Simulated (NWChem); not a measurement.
Energy and gradient calculation, with input and output: C7H8OSi

- system: C7H8OSi, SMILES C1=C[C@H]2C=C[Si@H](C=C2)O1
- method: PBE0/x2c-SVPall-2c, RKS, DKH3 (NWChem 7.3.0)

The run did not end well. The geometry comes from this level: GFN2-xTB.

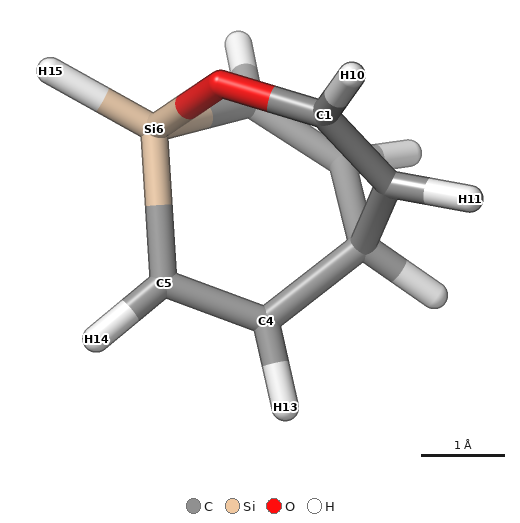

*The structure (stick view, seen at a tilt; atoms are numbered from 1 in the order of the input).*

**Input file**
```
start a
title "C7H8OSi"
memory total 2900 mb

geometry units atomic autosym 0.001 noautoz
  C     -1.34639207    -3.37828229     0.00000000
  C     -2.76502837    -1.30954241     0.00000000
  C     -1.84080112     1.41075614     0.00000000
  C     -0.34559311     1.87736732     2.38581703
  C      1.97209929     0.96969406     2.70487839
  Si     3.09170532    -1.04562326     0.00000000
  C      1.97209929     0.96969406    -2.70487839
  C     -0.34559311     1.87736732    -2.38581703
  O      1.19523288    -3.53242725     0.00000000
  H     -2.21855737    -5.23386106     0.00000000
  H     -4.78779121    -1.56849158     0.00000000
  H     -3.50122787     2.64079777     0.00000000
  H     -1.30077408     2.96571728     3.83410313
  H      2.98880974     1.32311064     4.43777614
  H      5.54371946    -2.25514247     0.00000000
  H      2.98880974     1.32311064    -4.43777614
  H     -1.30077408     2.96571728    -3.83410313
end

basis "ao basis" spherical
  C library x2c-SVPall-2c
  Si library x2c-SVPall-2c
  O library x2c-SVPall-2c
  H library x2c-SVPall-2c
end

relativistic
  douglas-kroll dk3
end

dft
  xc pbe0
  mult 1
  grid coarse
  direct
  print low
end

task dft gradient
```

Hardware: 1 thread of AMD EPYC (Zen 3), 192 GiB of memory available, shared host.

Launch command:
```bash
nwchem a.nw > a.out
```

**The program's output**
```
Northwest Computational Chemistry Package (NWChem) 7.3.0
             --------------------------------------------------------

           Job information
           ---------------

    nwchem branch   = 7.3.0
    use scalapack   = T
    input           = a.nw
    prefix          = a.
    data base       = ./a.db
    status          = startup
    nproc           =        1

           Memory information
           ------------------

    heap     =     95027196 doubles =      725.0 Mbytes
    stack    =     95027201 doubles =      725.0 Mbytes
    global   =    190054400 doubles =     1450.0 Mbytes (distinct from heap & stack)
    total    =    380108797 doubles =     2900.0 Mbytes
    verify   = yes
    hardfail = no

           Directory information
           ---------------------

  0 permanent = .
  0 scratch   = .

                                NWChem Input Module
                                -------------------

                                      C7H8OSi
                                      -------
 CS  symmetry detected

                             Geometry "geometry" -> ""
                             -------------------------

 Output coordinates in a.u. (scale by  1.000000000 to convert to a.u.)

  No.       Tag          Charge          X              Y              Z
 ---- ---------------- ---------- -------------- -------------- --------------
    1 C                    6.0000    -3.52772746    -0.00692280     0.00000000
    2 C                    6.0000    -2.50206546     2.28223231     0.00000000
    3 C                    6.0000     0.30110693     2.91187088     0.00000000
    4 C                    6.0000     1.47884751     1.87925280     2.38581703
    5 C                    6.0000     1.91270183    -0.57173460     2.70487839
    6 Si                  14.0000     0.77671869    -2.57786618     0.00000000
    7 C                    6.0000     1.91270183    -0.57173460    -2.70487839
    8 C                    6.0000     1.47884751     1.87925280    -2.38581703
    9 O                    8.0000    -2.33411461    -2.25612408     0.00000000
   10 H                    1.0000    -5.56586843    -0.23014083     0.00000000
   11 H                    1.0000    -3.77765851     3.87329691     0.00000000
   12 H                    1.0000     0.48502197     4.97007269     0.00000000
   13 H                    1.0000     1.90955345     3.26177539     3.83410313
   14 H                    1.0000     2.74437221    -1.25505575     4.43777614
   15 H                    1.0000     1.02303263    -5.30084974     0.00000000
   16 H                    1.0000     2.74437221    -1.25505575    -4.43777614
   17 H                    1.0000     1.90955345     3.26177539    -3.83410313

      Atomic Mass
      -----------

      C                 12.000000
      Si                27.976930
      O                 15.994910
      H                  1.007825

 Effective nuclear repulsion energy (a.u.)     520.8927395920

            Nuclear Dipole moment (a.u.)
            ----------------------------
        X                 Y               Z
 ---------------- ---------------- ----------------
     0.0000000000    -0.0000000000    -0.0000000000

      Symmetry information
      --------------------

 Group name             Cs
 Group number              2
 Group order               2
 No. of unique centers    13

      Symmetry unique atoms

     1    2    3    4    5    6    9   10   11   12   13   14   15

            XYZ format geometry
            -------------------
    17
 geometry
 C                    -1.86679311    -0.00366339     0.00000000
 C                    -1.32403612     1.20770542     0.00000000
 C                     0.15933894     1.54089582     0.00000000
 C                     0.78257246     0.99445783     1.26252009
 C                     1.01215829    -0.30254894     1.43136011
 Si                    0.41102186    -1.36414813     0.00000000
 C                     1.01215829    -0.30254894    -1.43136011
 C                     0.78257246     0.99445783    -1.26252009
 O                    -1.23516035    -1.19388953     0.00000000
 H                    -2.94533094    -0.12178529     0.00000000
 H                    -1.99905094     2.04966060     0.00000000
 H                     0.25666259     2.63004939     0.00000000
 H                     1.01049224     1.72605733     2.02892015
 H                     1.45225934    -0.66414695     2.34837017
 H                     0.54136559    -2.80508908     0.00000000
 H                     1.45225934    -0.66414695    -2.34837017
 H                     1.01049224     1.72605733    -2.02892015

 ==============================================================================
                                internuclear distances
 ------------------------------------------------------------------------------
       center one      |      center two      | atomic units |       a.u.
 ------------------------------------------------------------------------------
    2 C                |   1 C                |     2.50843  |     2.50843
    3 C                |   2 C                |     2.87302  |     2.87302
    4 C                |   3 C                |     2.85403  |     2.85403
    5 C                |   4 C                |     2.50946  |     2.50946
    6 Si               |   5 C                |     3.55407  |     3.55407
    7 C                |   6 Si               |     3.55407  |     3.55407
    8 C                |   3 C                |     2.85403  |     2.85403
    8 C                |   7 C                |     2.50946  |     2.50946
    9 O                |   1 C                |     2.54629  |     2.54629
    9 O                |   6 Si               |     3.12743  |     3.12743
   10 H                |   1 C                |     2.05033  |     2.05033
   11 H                |   2 C                |     2.03927  |     2.03927
   12 H                |   3 C                |     2.06640  |     2.06640
   13 H                |   4 C                |     2.04803  |     2.04803
   14 H                |   5 C                |     2.03998  |     2.03998
   15 H                |   6 Si               |     2.73410  |     2.73410
   16 H                |   7 C                |     2.03998  |     2.03998
   17 H                |   8 C                |     2.04803  |     2.04803
 ------------------------------------------------------------------------------
                         number of included internuclear distances:         18
 ==============================================================================

 ==============================================================================
                                 internuclear angles
 ------------------------------------------------------------------------------
        center 1       |       center 2       |       center 3       |  degrees
 ------------------------------------------------------------------------------
    2 C                |   1 C                |   9 O                |   127.91
    2 C                |   1 C                |  10 H                |   120.39
    9 O                |   1 C                |  10 H                |   111.70
    1 C                |   2 C                |   3 C                |   126.79
    1 C                |   2 C                |  11 H                |   117.15
    3 C                |   2 C                |  11 H                |   116.06
    2 C                |   3 C                |   4 C                |   108.86
    2 C                |   3 C                |   8 C                |   108.86
    2 C                |   3 C                |  12 H                |   107.77
    4 C                |   3 C                |   8 C                |   113.43
    4 C                |   3 C                |  12 H                |   108.88
    8 C                |   3 C                |  12 H                |   108.88
    3 C                |   4 C                |   5 C                |   122.07
    3 C                |   4 C                |  13 H                |   115.70
    5 C                |   4 C                |  13 H                |   122.21
    4 C                |   5 C                |   6 Si               |   113.53
    4 C                |   5 C                |  14 H                |   120.37
    6 Si               |   5 C                |  14 H                |   126.00
    5 C                |   6 Si               |   7 C                |    99.12
    5 C                |   6 Si               |   9 O                |   105.06
    5 C                |   6 Si               |  15 H                |   122.23
    7 C                |   6 Si               |   9 O                |   105.06
    7 C                |   6 Si               |  15 H                |   122.23
    9 O                |   6 Si               |  15 H                |   101.07
    6 Si               |   7 C                |   8 C                |   113.53
    6 Si               |   7 C                |  16 H                |   126.00
    8 C                |   7 C                |  16 H                |   120.37
    3 C                |   8 C                |   7 C                |   122.07
    3 C                |   8 C                |  17 H                |   115.70
    7 C                |   8 C                |  17 H                |   122.21
    1 C                |   9 O                |   6 Si               |   123.86
 ------------------------------------------------------------------------------
                            number of included internuclear angles:         31
 ==============================================================================

                      Basis "ao basis" -> "" (spherical)
                      -----
  [basis functions not shown]

 Summary of "ao basis" -> "" (spherical)
 ------------------------------------------------------------------------------
       Tag                 Description            Shells   Functions and Types
 ---------------- ------------------------------  ------  ---------------------
 C                       x2c-SVPall-2c               6       14   3s2p1d
 Si                      x2c-SVPall-2c               9       21   4s4p1d
 O                       x2c-SVPall-2c               6       14   3s2p1d
 H                       x2c-SVPall-2c               3        5   2s1p

Douglas-Kroll integrals are switched on !

Integrals for the no-pair equation with
Douglas-Kroll Hamiltonian correct to third order in the external potential
will be computed (3rd-order Douglas-Kroll).

                                 NWChem DFT Module
                                 -----------------

                                      C7H8OSi

  Caching 1-el integrals
   Time after variat. SCF:     22.5
   Time prior to 1st pass:     22.5

           Memory utilization after 1st SCF pass:
           Heap Space remaining (MW):       56.42            56423692
          Stack Space remaining (MW):       95.03            95025812

   convergence    iter        energy       DeltaE   RMS-Dens  Diis-err    time
 ---------------- ----- ----------------- --------- --------- ---------  ------
 d= 0,ls=0.0,diis     1   -636.0374582482 -1.16D+03  6.91D-03  7.63D-01    38.2
 d= 0,ls=0.0,diis     2   -636.0638584622 -2.64D-02  4.11D-03  6.28D-01    56.1
 d= 0,ls=0.0,diis     3   -636.1138591390 -5.00D-02  1.92D-03  1.32D-01    73.8
 d= 0,ls=0.0,diis     4   -636.1254855229 -1.16D-02  7.19D-04  2.21D-02    91.6
 d= 0,ls=0.0,diis     5   -636.1284491290 -2.96D-03  1.42D-04  7.26D-04   110.3
  Resetting Diis
 d= 0,ls=0.0,diis     6   -636.1285335236 -8.44D-05  4.00D-05  6.64D-05   126.2
 d= 0,ls=0.0,diis     7   -636.1285408396 -7.32D-06  2.42D-05  4.85D-06   142.0
 d= 0,ls=0.0,diis     8   -636.1285398578  9.82D-07  1.47D-05  1.30D-05   157.0
 d= 0,ls=0.0,diis     9   -636.1285414751 -1.62D-06  1.64D-06  1.15D-07   172.1
 d= 0,ls=0.0,diis    10   -636.1285414879 -1.27D-08  5.55D-07  9.54D-09   187.3

         Total DFT energy =     -636.128541487869
      One electron energy =    -1905.308524223724
           Coulomb energy =      818.432469151858
    Exchange-Corr. energy =      -70.145226007978
 Nuclear repulsion energy =      520.892739591975

 Numeric. integr. density =       72.000362374300

     Total iterative time =    164.8s

                  Occupations of the irreducible representations
                  ----------------------------------------------

                     irrep           alpha         beta
                     --------     --------     --------
                     a'               25.0         25.0
                     a"               11.0         11.0

                              Douglas-Kroll gradients
                              -----------------------

            The Douglas-Kroll correction to the gradient is
            computed numerically and added to the analytical
            non-relativistic gradients.

                         NWChem Numerical Gradients Module
                         ---------------------------------

 No. of totally-symmetric internal modes =  27

 Finite difference step  1.00000D-02
 Use five point formula F

 step     1 energy          -0.81098859
 step    -1 energy          -0.81098721
            gradient        -0.000069
 step     2 energy          -0.81098676
 step    -2 energy          -0.81098901
            gradient         0.000113
 step     3 energy          -0.81098680
 step    -3 energy          -0.81098900
            gradient         0.000110
 step     4 energy          -0.81098701
 step    -4 energy          -0.81098879
            gradient         0.000089
 step     5 energy          -0.81098783
 step    -5 energy          -0.81098796
            gradient         0.000007
 step     6 energy          -0.81098691
 step    -6 energy          -0.81098885
            gradient         0.000097
 step     7 energy          -0.81098728
 step    -7 energy          -0.81098842
            gradient         0.000057
 step     8 energy          -0.81098729
 step    -8 energy          -0.81098854
            gradient         0.000062
 step     9 energy          -0.81098990
 step    -9 energy          -0.81098584
            gradient        -0.000203
 step    10 energy          -0.81098676
 step   -10 energy          -0.81098906
            gradient         0.000115
 step    11 energy          -0.81098810
 step   -11 energy          -0.81098768
            gradient        -0.000021
 step    12 energy          -0.81098698
 step   -12 energy          -0.81098878
            gradient         0.000090
 step    13 energy          -0.81098632
 step   -13 energy          -0.81098942
            gradient         0.000155
 step    14 energy          -0.81098697
 step   -14 energy          -0.81098888
            gradient         0.000095
 step    15 energy          -0.81098897
 step   -15 energy          -0.81098680
            gradient        -0.000109
 step    16 energy          -0.81098806
 step   -16 energy          -0.81098777
            gradient        -0.000014
 step    17 energy          -0.81098951
 step   -17 energy          -0.81098628
            gradient        -0.000161
 step    18 energy          -0.81098829
 step   -18 energy          -0.81098746
            gradient        -0.000041
 step    19 energy          -0.81098350
 step   -19 energy          -0.81099233
            gradient         0.000441
 step    20 energy          -0.81098657
 step   -20 energy          -0.81098936
            gradient         0.000139
 step    21 energy          -0.81098815
 step   -21 energy          -0.81098762
            gradient        -0.000026
 step    22 energy          -0.81098809
 step   -22 energy          -0.81098778
            gradient        -0.000016
 step    23 energy          -0.81098768
 step   -23 energy          -0.81098808
            gradient         0.000020
 step    24 energy          -0.81098650
 step   -24 energy          -0.81098933
            gradient         0.000142
 step    25 energy          -0.81098811
```

**Outcome**

```json
{"quantity": "outcome", "value": "stopped at the time limit"}
{"quantity": "wall time", "value": "12 min"}
{"quantity": "peak memory", "value": "0.14 GiB"}
```

Settings chosen away from the usual ones: symtol set to 0.001. The run was cut off by its time limit, so the output is incomplete.
